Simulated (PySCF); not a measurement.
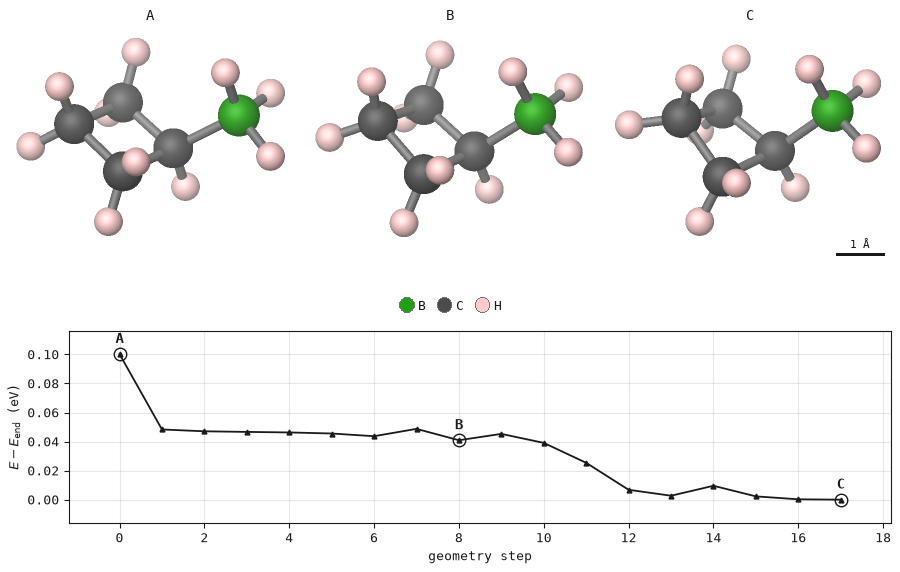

Frames of a relaxation of C$_{4}$H$_{10}$B (charge −1), marked on the history of the run. Style: ball-and-stick. Shown from a free direction.

The start comes from GFN2-xTB.

Computed with PBE0-D3(BJ)/def2-SVP geometry optimisation, gas phase in PySCF 2.14.0, density-fitted response routines. 

What happens along the run?

Answer. After 17 geometry steps the energy has fallen by 0.100 eV. The largest move after the best rigid fit is that of an H atom, 0.66 Å. Largest moves by element: H 0.66 Å, C 0.23 Å, B 0.18 Å. Among the contacts that change: B–H 1.224 → 1.256 Å, C–H 1.090 → 1.104 Å, C–C 1.532 → 1.540 Å, B–C 1.648 → 1.641 Å. Among the angles between lasting bonds that change: C–C–H 114.8° → 118.2°, C–C–H 111.0° → 114.0°, C–C–H 113.7° → 116.7°. Among other motions, torsion angles change about C–C by about 20°, C–C by about 20°, C–C by about 20°. From step 0 to 8: an H atom moves most (0.29 Å), energy −0.059 eV. From step 8 to 17: an H atom moves most (0.38 Å), energy −0.041 eV.

```json
{"step": "0", "E − E(0), eV": "0.0000"}
{"step": "1", "E − E(0), eV": "-0.0519"}
{"step": "2", "E − E(0), eV": "-0.0532"}
{"step": "3", "E − E(0), eV": "-0.0536"}
{"step": "4", "E − E(0), eV": "-0.0540"}
{"step": "5", "E − E(0), eV": "-0.0547"}
{"step": "6", "E − E(0), eV": "-0.0566"}
{"step": "7", "E − E(0), eV": "-0.0515"}
{"step": "8", "E − E(0), eV": "-0.0593"}
{"step": "9", "E − E(0), eV": "-0.0550"}
{"step": "10", "E − E(0), eV": "-0.0612"}
{"step": "11", "E − E(0), eV": "-0.0749"}
{"step": "12", "E − E(0), eV": "-0.0934"}
{"step": "13", "E − E(0), eV": "-0.0975"}
{"step": "14", "E − E(0), eV": "-0.0907"}
{"step": "15", "E − E(0), eV": "-0.0980"}
{"step": "16", "E − E(0), eV": "-0.1000"}
{"step": "17", "E − E(0), eV": "-0.1003"}
```

Limits of the set-up: the basis has no diffuse functions, which an anion needs.

The PBE0-D3(BJ)/def2-SVP geometry optimisation behind this (15 atoms in its input) took 3.5 min of wall time on one thread (processor not recorded).
